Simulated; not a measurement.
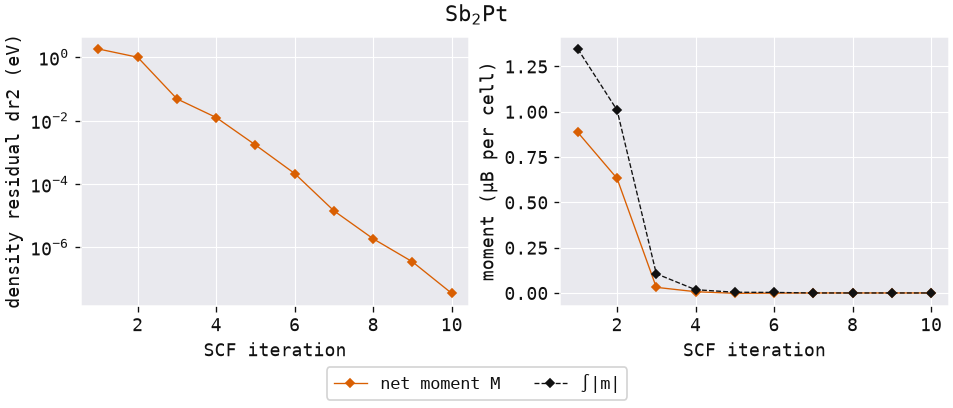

The plot shows the SCF iterations of a calculation: density residual dr2, magnetic moments. dr2 is the charge part; the magnetisation has a residual of its own.

Sb$_{2}$Pt (6 atoms in the cell), run with an electronic-structure code.

```
crystal:
  lattice:
    - [5.3648946157, 0.0, 0.0]
    - [0.0, 6.563640425, 0.0]
    - [0.0, 0.0, 4.1601623677]
  atoms:
    - { symbol: Sb, position: [0.216031632, 0.3690514545, 0.0], spin: 2.0 }
    - { symbol: Sb, position: [0.783968368, 0.6309485455, 0.0], spin: 1.0 }
    - { symbol: Sb, position: [0.716031632, 0.1309485455, 0.5], spin: 3.0 }
    - { symbol: Sb, position: [0.283968368, 0.8690514545, 0.5], spin: 3.0 }
    - { symbol: Pt, position: [0.0, 0.0, 0.0], spin: 3.0 }
    - { symbol: Pt, position: [0.5, 0.5, 0.5], spin: 2.0 }
basis:
  ecutwfc: 420
kpoints:
  mp_grid: { grid: [8, 6, 10] }
hamiltonian:
  xc: pbe
scf:
  occupations: { method: gaussian, width: 0.1 }
output:
  forces: true
  eigenvalues: true
  stress: true
magnetization:
  spin_polarized: true
```

Command:
```bash
dft run input.yaml --threads 1 --pin off --max-ram 2560MiB --backend cpu --events-out ev --progress --plain --runs-dir out
```

Did the calculation converge?

Answer. It was still iterating, at step 10, when the time limit ended it. The residual is still falling at the last step (down to 4 × 10⁻⁸).

What happens to the magnetisation?

Answer. The net moment goes from 0.9 to 0.0 μB per cell, though in an unconverged run this needn't be final.

The run behind this (6 atoms in its input) was stopped at its time limit after 5.1 min of wall time on one thread of Intel Xeon Platinum 8375C (Ice Lake), with a peak memory of 1.9 GiB. The host was shared with other jobs. The program was a development build.
